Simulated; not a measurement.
# H8OSi3 (SMILES [SiH3]O[SiH2][SiH3]): what the fields show

Input

```
crystal:
  periodic: [false, false, false]
  atoms:
    - {symbol: O, position_ang: [-0.487857, -0.100889, -2.011076]}
    - {symbol: Si, position_ang: [-0.830902, -1.126927, -3.259211]}
    - {symbol: Si, position_ang: [-0.272571, 0.170908, -0.389620]}
    - {symbol: Si, position_ang: [0.251683, 2.433457, -0.037884]}
    - {symbol: H, position_ang: [-0.784419, -0.356885, -4.527205]}
    - {symbol: H, position_ang: [-2.186931, -1.718856, -3.097011]}
    - {symbol: H, position_ang: [0.164875, -2.231460, -3.322084]}
    - {symbol: H, position_ang: [-1.512804, -0.189956, 0.358317]}
    - {symbol: H, position_ang: [0.824021, -0.696419, 0.132906]}
    - {symbol: H, position_ang: [0.444186, 2.672300, 1.421507]}
    - {symbol: H, position_ang: [1.507169, 2.812660, -0.743305]}
    - {symbol: H, position_ang: [-0.843274, 3.322002, -0.516649]}
basis:
  gaussian: {orbitals: def2-TZVPD}
hamiltonian: {xc: pbe0}
output: {forces: true, orbitals: {seedname: orbitals}}
```

Launched as:

```sh
dft run input.yaml --threads 1 --pin off --max-ram 2610MiB --events-out events.jsonl --progress --plain --runs-dir runs
```

Geometry: B3LYP/6-31G*.

These are results of isolated molecule in a Gaussian basis; Kohn-Sham density functional theory, functional PBE0, not measurements.

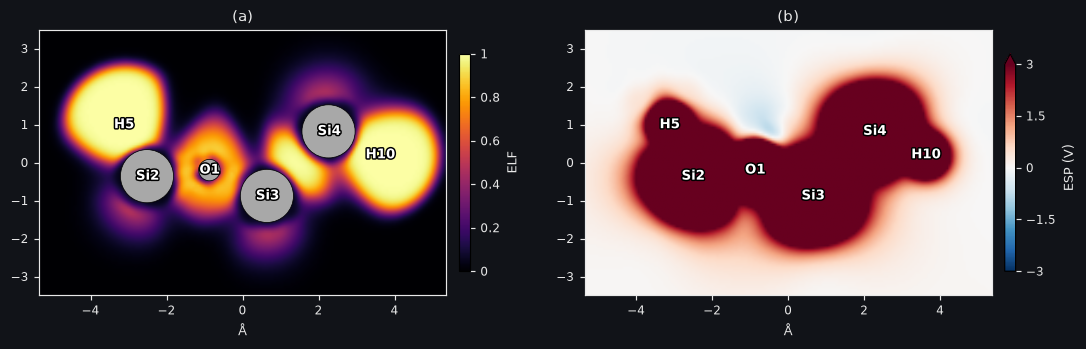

Figure 1. (a) ELF; (b) molecular electrostatic potential on the plane of atoms O1, Si2 and H5. Grey discs cover the atomic cores in the ELF map.

Question: Interpret the plot.

Answer:
- The section cuts through O, Si and H sites.
- Si–O (1.65 Å): the ELF peaks at about 0.85 between the atoms (a shared but strongly polarised pair).
- Si–Si (2.35 Å): the ELF peaks at about 1 between the atoms: a shared electron pair.
- Si–H (1.48 Å): the ELF climbs to about 1 towards the hydrogen, as it does in any bond to H.
- The ELF also peaks beside O1, away from the bonds: lone-pair regions.
- In this plane, outside the dense part of the molecule, the potential is most negative (−0.8 V) near O1.

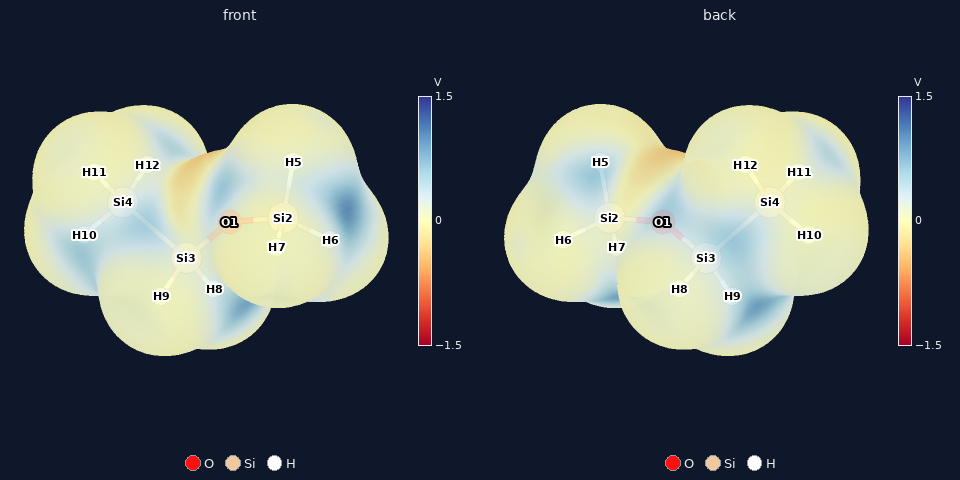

Figure 2. The molecular electrostatic potential painted on the density surface at 0.001 e/bohr³, seen from the front and from behind; the colour scale runs from red (negative) to blue (positive).

Question: Where is the surface potential most negative and most positive?

Answer: The most negative region (about −0.4 V) lies over O1, the most positive (about +1.0 V) over Si2 and Si3.

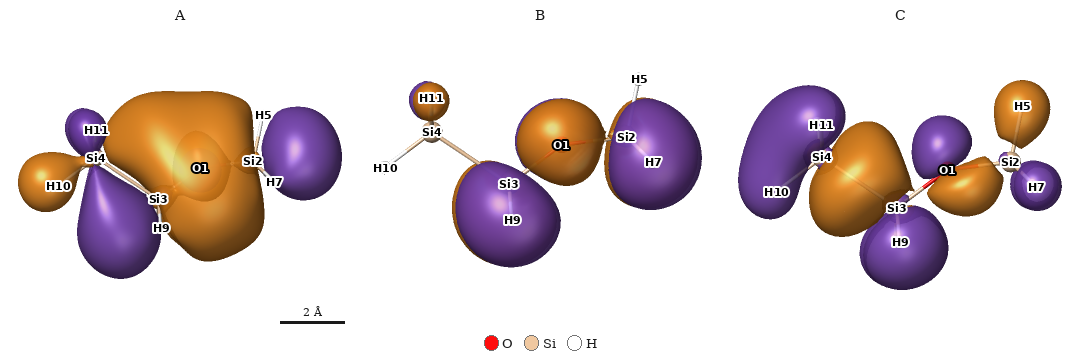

Figure 3. Three frontier orbitals at ±0.05 Å⁻³ᐟ² (orange and purple are the two phases), in no order.

Question: Order the three orbitals by energy and name them.

Answer: B is the HOMO−1 (−8.73 eV). It lies mainly on O1 (about 30 %), Si3 (about 15 %), Si2 (about 15 %), H8 (about 10 %), H9 (about 10 %), H7 (about 10 %) and H6 (about 10 %). C is the HOMO (−8.04 eV). Its weight (Hirshfeld) is mainly on Si4 (about 30 %), Si3 (about 30 %) and O1 (about 15 %). A is the LUMO (−0.71 eV). Its weight (Hirshfeld) is mainly on Si3 (about 30 %), Si2 (about 25 %), Si4 (about 15 %) and O1 (about 5 %).

Question: What is the HOMO–LUMO gap?

Answer: 7.33 eV between the orbital energies.

The run behind this (12 atoms in its input) took 19 s of wall time on one thread of Arm Neoverse V1. The host was shared with other jobs. The program was a development build.
